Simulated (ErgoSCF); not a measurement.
**[PH4]+ (phosphonium): levels of theory compared**

We compute a comparison of 6 runs (HF/STO-3G, SVWN5/6-31G, B3LYP/6-31G**, PBE0/def2-SVP, PBE0/6-311G**, PBE/def2-TZVP) of [PH4]+ (phosphonium). 

Program for the calculation: ErgoSCF 3.8.

1 further run of the same task is left out (set aside as unsound or not needed).

## Step 1: Starting point

[PH4]+: 5 atoms, total charge +1, spin state singlet. SMILES: `[PH4+]`. The shape is that of a GFN2-xTB optimisation.

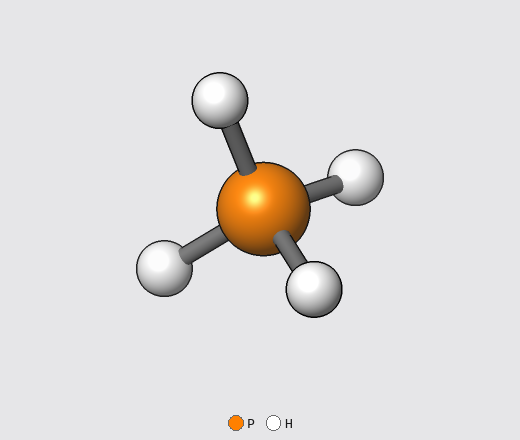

The structure, seen from a chosen angle (phosphorus orange, hydrogen white).

## Step 2: The energy at HF/STO-3G (run 1)

Contents of job.ego:

```
set_nthreads("env")
molecule_inline
P  -0.00003779 0.00000000 0.00009449
H  2.56522763 -0.11589690 0.39769286
H  -1.16656573 -1.92005623 1.30581965
H  -0.49484368 -0.25275087 -2.53854469
H  -0.90376152 2.28872290 0.83493769
EOF
scf.use_diagonalization = 1
tmpdir = "."
scf.output_mulliken_pop = 1
scf.max_number_of_iterations = 120
charge = 1
basis = "STO-3G"
run "HF"
```

The basis set STO-3G is read from a file made from the Basis Set Exchange's data (not shown).

The run is started by

```bash
$ ergo < job.ego
```

Output:

```text
[...]
INSC SCF_general constructor, number of basis functions: 13
[...]
INSC Energy   1 =       -284.75044090464
[...]
INDE E_LUMO =          0.17781957707
[...]
INSC Energy   7 =       -339.02488809663  ( diff     -0.000000001165006 )
[...]
RESC CONVERGED after   7 iterations.
RESC FINAL ENERGY:       -339.02488809663
[...]
INSC SCF: dipole_moment_x [atomic units] =      -0.00006657
INSC SCF: dipole_moment_y [atomic units] =      -0.00003344
INSC SCF: dipole_moment_z [atomic units] =       0.00002033
[...]
```

It took 0.79 s on 1 thread of AMD EPYC 7R43 (Zen 3), shared host; peak memory 0.26 GiB.

## Step 3: A single-point energy at SVWN5/6-31G (run 2)

Contents of molecule.xyz:

```xyz
5
H4P
P     -0.000020     0.000000     0.000050
H      1.357460    -0.061330     0.210450
H     -0.617320    -1.016050     0.691010
H     -0.261860    -0.133750    -1.343340
H     -0.478250     1.211140     0.441830
```

Contents of ergo.in:

```
set_nthreads(1)
molecule "molecule.xyz"
scf.max_number_of_iterations = 120
scf.output_mulliken_pop = 1
tmpdir = "."
basis = "6-31G"
XC.angint = 41
spin_polarization = 0
XC.radint = 1e-11
XC.sparse_mode = 0
charge = 1
scf.use_diagonalization = 1
run "SVWN5"
```

The basis set 6-31G is read from a file made from the Basis Set Exchange's data (not shown).

The run is started by

```bash
$ ergo ergo.in
```

Output:

```text
[...]
INSC SCF_general constructor, number of basis functions: 21
[...]
INSC Energy   1 =       -208.64974400763
[...]
INDE E_LUMO =         -0.22398161672
[...]
INSC Energy  10 =       -342.07074289233  ( diff     -0.000000000009095 )
[...]
RESC CONVERGED after  10 iterations.
RESC FINAL ENERGY:       -342.07074289233
[...]
INSC SCF: dipole_moment_x [atomic units] =      -0.00003234
INSC SCF: dipole_moment_y [atomic units] =      -0.00000794
INSC SCF: dipole_moment_z [atomic units] =       0.00004392
[...]
```

Wall time 1.8 s (1 thread of AMD EPYC 7R43 (Zen 3), shared host); peak memory 0.26 GiB.

Runs 3 to 4 aren't shown in full; the table further down has their settings and results.

## Step 4: The energy at PBE0/6-311G(d,p) (run 5)

Contents of run.inp:

```
set_nthreads(1)
molecule_inline
P  -0.00003779 0.00000000 0.00009449
H  2.56522763 -0.11589690 0.39769286
H  -1.16656573 -1.92005623 1.30581965
H  -0.49484368 -0.25275087 -2.53854469
H  -0.90376152 2.28872290 0.83493769
EOF
tmpdir = "."
XC.angint = 41
scf.use_diagonalization = 1
basis = "6-311G**"
scf.output_mulliken_pop = 1
charge = 1
XC.sparse_mode = 0
scf.max_number_of_iterations = 120
XC.radint = 1e-11
run "PBE0"
```

The basis set 6-311G** is read from a file made from the Basis Set Exchange's data (not shown).

The run is started by

```bash
$ ergo < run.inp
```

Output:

```text
[...]
INDF Weighted mixed functional:
[...]
INSC Energy   1 =       -159.52099604266
[...]
INDE E_LUMO =         -0.20841711243
[...]
INSC Energy  10 =       -343.31736550052  ( diff     -0.000000000000909 )
[...]
RESC CONVERGED after  10 iterations.
RESC FINAL ENERGY:       -343.31736550052
[...]
INSC SCF: dipole_moment_x [atomic units] =      -0.00005401
INSC SCF: dipole_moment_y [atomic units] =      -0.00001860
INSC SCF: dipole_moment_z [atomic units] =       0.00005511
[...]
```

Run time: 6 s. Hardware: 1 thread of AMD EPYC 7R43 (Zen 3), shared host; peak memory 0.26 GiB.

## Step 5: A single-point energy at PBE/def2-TZVP (run 6)

Contents of job.ego:

```
set_nthreads("env")
XC.radint = 1e-11
XC.angint = 41
scf.output_mulliken_pop = 1
XC.sparse_mode = 0
basis = "def2-TZVP"
scf.use_diagonalization = 1
charge = 1
tmpdir = "."
scf.max_number_of_iterations = 120
molecule_inline
P  -0.00003779 0.00000000 0.00009449
H  2.56522763 -0.11589690 0.39769286
H  -1.16656573 -1.92005623 1.30581965
H  -0.49484368 -0.25275087 -2.53854469
H  -0.90376152 2.28872290 0.83493769
EOF
run "PBE"
```

The basis set def2-TZVP is read from a file made from the Basis Set Exchange's data (not shown).

The run is started by

```bash
$ ergo < job.ego
```

Output:

```text
[...]
INDF Weighted mixed functional:
[...]
INSC Energy   1 =       -123.44836359371
[...]
INDE E_LUMO =         -0.25947550831
[...]
INSC Energy  12 =       -343.28438286321  ( diff     -0.000000000008868 )
[...]
RESC CONVERGED after  12 iterations.
RESC FINAL ENERGY:       -343.28438286321
[...]
INSC SCF: dipole_moment_x [atomic units] =      -0.00005243
INSC SCF: dipole_moment_y [atomic units] =      -0.00001795
INSC SCF: dipole_moment_z [atomic units] =       0.00005243
[...]
```

Run time: 8.1 s. Hardware: 1 thread of AMD EPYC 7R43 (Zen 3), shared host; peak memory 0.26 GiB.

## Step 6: The series

| run | level | integration grid | radint | energy (Eh) | wall time |
| --- | --- | --- | --- | --- | --- |
| 1 | HF/STO-3G | – | – | -339.024888 | 0.79 s |
| 2 | SVWN5/6-31G | Turbo | 1e-11 | -342.070743 | 1.8 s |
| 3 | B3LYP/6-31G** (spherical functions) | Turbo | 1e-11 | -343.450115 | 4.5 s |
| 4 | PBE0/def2-SVP | Turbo | 1e-11 | -343.200705 | 4.5 s |
| 5 | PBE0/6-311G** | Turbo | 1e-11 | -343.317366 | 6 s |
| 6 | PBE/def2-TZVP | Turbo | 1e-11 | -343.284383 | 8.1 s |

## Step 7: What came out

| quantity | value |
| --- | --- |
| run 6: total energy | -343.28438 Eh |

In words: Totals of different functionals can't be ranked against each other. In run 1 the basis is minimal, so the values are rough. All runs together took 26 s, the longest 8.1 s.
